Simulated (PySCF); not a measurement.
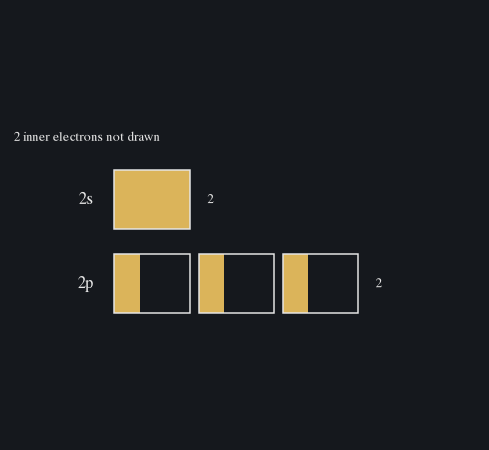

Fig. 1: The outer shells of the nominal configuration: a box for each of the 2l + 1 orbitals, shaded by the share of the shell that is filled, with the electron count at the right.

B⁻: atomic calculation

- system: B⁻, configuration 1s2 2s2 2p2, multiplicity 3.
- method: unrestricted TPSSh, aug-cc-pVDZ-DK, spin-free X2C-1e, Gaussian nucleus (PySCF)

**Results in brief**

```tsv
quantity	value
outcome	converged; a filled orbital lies above zero
total energy	−24.685471 hartree
⟨S²⟩	2.005
⟨L²⟩	2.01
SCF iterations	6
hardware	1 CPU thread, shared host
CPU time	0.8 s (integrals apart)
```

**Notes**

The highest filled orbital (2p, 1.69 eV) lies above zero. That is common for anions, where the functional's self-interaction leaves the outer electrons unbound; only the finite basis holds them, so such levels depend on it.

**The input**
```python
from pyscf import gto, scf, dft, mp, cc
import basis_set_exchange as bse
mol = gto.M(atom="B 0 0 0", charge=-1, spin=2, symmetry="D2h",
            basis=gto.basis.parse(bse.get_basis("aug-cc-pVDZ-DK", elements=["B"], fmt="nwchem")),
            nucmod="G")
mf = dft.UKS(mol, xc="TPSSH").sfx2c1e()
mf.irrep_nelec = {'Ag': (2, 2), 'B1u': (1, 0), 'B2u': (1, 0)}
mf.kernel()
```

The script is an equivalent of what the driver set up; the driver started from orbitals of its own, so the log can be shorter than this script's would be, and it computed the properties (radii, ⟨L²⟩, response) afterwards. It held the occupations shell by shell, which the script's counts by irreducible representation don't always enforce.

**Log (extracts)**
```
damping factor = 0
level_shift factor = 0
DIIS = <class 'pyscf.scf.diis.CDIIS'>
diis_start_cycle = 1
diis_space = 10
diis_damp = 0
SCF conv_tol = 1e-09
SCF conv_tol_grad = None
number electrons alpha = 4  beta = 2
XC functionals = TPSSH
    V. N. Staroverov, G. E. Scuseria, J. Tao, and J. P. Perdew.,  J. Chem. Phys. 119, 12129 (2003)
cycle= 1 E= -24.6853736999671  delta_E= -0.00244  |g|= 0.00788  |ddm|= 0.19
cycle= 2 E= -24.6853633100205  delta_E= 1.04e-05  |g|= 0.00809  |ddm|= 0.0592
cycle= 3 E= -24.6854644798725  delta_E= -0.000101  |g|= 0.00209  |ddm|= 0.0396
cycle= 4 E= -24.6854709764889  delta_E= -6.5e-06  |g|= 0.000195  |ddm|= 0.00828
cycle= 5 E= -24.6854710288372  delta_E= -5.23e-08  |g|= 5.82e-06  |ddm|= 0.000832
cycle= 6 E= -24.6854710288907  delta_E= -5.35e-11  |g|= 2.65e-07  |ddm|= 3.08e-05
converged SCF energy = -24.6854710288907  <S^2> = 2.0049127  2S+1 = 3.0032733
```

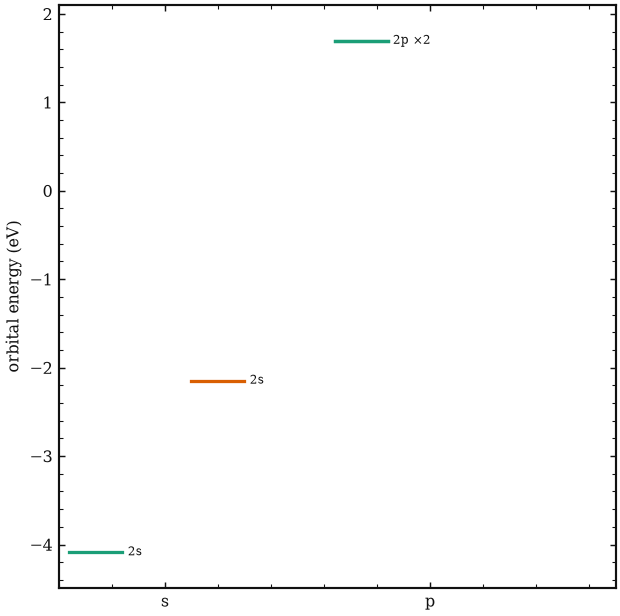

Fig. 2: Orbital energies of the mean field, from the top down to −4.09 eV, by angular momentum, α spin at the left of each column and β at the right; ×n counts the orbitals under one label. The highest filled orbital is 2p α at 1.69 eV, the lowest empty one p α at 2.92 eV. A filled level above zero isn't a property of the atom (see the remarks).
